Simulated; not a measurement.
**Ca: what a guessed cell relaxes into**

The task: take a trial cell of Ca to zero force and stress.

Computed with an electronic-structure code (DFT PBE, scalar-relativistic, plane waves, PAW, unless a step's input says otherwise).

1 further run of the same task is left out (it didn't finish). Runs told in other sessions of the task aren't counted.

### Step 1. The starting structure

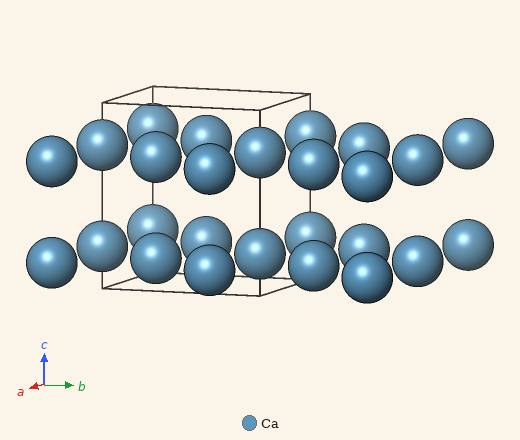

The starting structure, seen slightly off an axis (calcium blue). 2×2×1 cells are drawn. Atoms on the faces are drawn again on the opposite ones. The cell drawn here is the conventional one.

Structure file:

```
CELL_PARAMETERS angstrom
2.39643 -2.86748 0.00000
2.39643 2.86748 0.00000
0.00000 0.00000 6.36075
ATOMIC_POSITIONS crystal
Ca 0.00000 0.00000 0.77255
Ca 0.00000 0.00000 0.22745
```

A structure generator made this guess: random cell by space group and Wyckoff sites (Cmmm, No. 65). The dimensions are guesses.

### Step 2. Probe: one point on a coarse mesh

input.yaml

```yaml
crystal:
  lattice:
    - [2.39643136, -2.86747575, 0.0]
    - [2.39643136, 2.86747575, 0.0]
    - [0.0, 0.0, 6.36074835]
  atoms:
    - { symbol: Ca, position: [0.0, 0.0, 0.77254867] }
    - { symbol: Ca, position: [0.0, 0.0, 0.22745133] }
basis:
  ecutwfc: 420
kpoints:
  mp_grid: { grid: [6, 6, 4] }
hamiltonian:
  xc: pbe
scf:
  occupations: { method: gaussian, width: 0.1 }
  lower_state_search: "off"
output:
  forces: true
  stress: true
  eigenvalues: true
```

Command:

```console
$ dft run input.yaml --threads 1 --pin off --max-ram 2560MiB --backend cpu --events-out ev --progress --plain --runs-dir out
```

What it wrote, cut to the lines that bear on the results:

```text
Warning: RAYON_NUM_THREADS=1 ignored (pool sized by the plan → 1); use --threads N
[...]
Pseudopotentials: kind: paw
Pseudopotential: Ca, paw, valence charge 10, recommended cutoff 420 eV (normal), Ca.paw
Functional definition: PBE
[...]
Crystal: 2 atoms, lattice volume = 87.418 Å³
Basis set: ecut = 420 eV, 1725 PW (Γ), exchange–correlation on 50×50×90 points (8 copies of the dense FFT grid, shifted against one another)
Bands: 14, of which v1, the nominal top of the filled ones, is band 10 counted from 1 (9 counted from 0)
Symmetry: 8 space group operations
Space group: Cmmm (ITA 65), of the structure as read, at distance tolerance 4.4e-5 Å
k-points: 39 of 144
[...]
SCF converged after 7 iterations
Free energy (F): -3632.580817 eV
[...]
E sigma→0 (E₀):  -3632.574146 eV
Entropy (-TS):   -0.013342 eV (-6.671 meV/atom)
Fermi energy:    4.550393 eV
[...]
--- Forces (eV/Å), atoms counted from 1 ---
  atom   1  Ca     0.00000000     0.00000000    -1.18433812
  atom   2  Ca    -0.00000000    -0.00000000     1.18433812
[...]
--- Stress (GPa, compression-positive) ---
       -4.231779      -0.000000      -0.000000
       -0.000000      -1.694404      -0.000000
       -0.000000      -0.000000       7.764333
  P = ⅓ Tr σ = 0.6127 GPa (6.127 kbar)
--- Band table (eV; the first three rows and the last of 39) ---
  k-point 0: bands = ["-37.6633", "-37.5736", "-19.0260", "-18.5717", "-18.5638", "-18.4959", "-18.4893", "-18.3768", "0.8197", "4.2077", "4.6029", "5.4346", "5.4991", "6.5023"]
[...]
```

It took 4.2 s on 1 thread of Arm Neoverse N1, shared host; peak memory 0.31 GiB.

From the probe: pressure 0.6 GPa, largest force 1.18 eV/Å, gap on this mesh none (metal). A guess like this is first relaxed loosely on the coarse mesh.

(Part 1 of 3 ends here.)
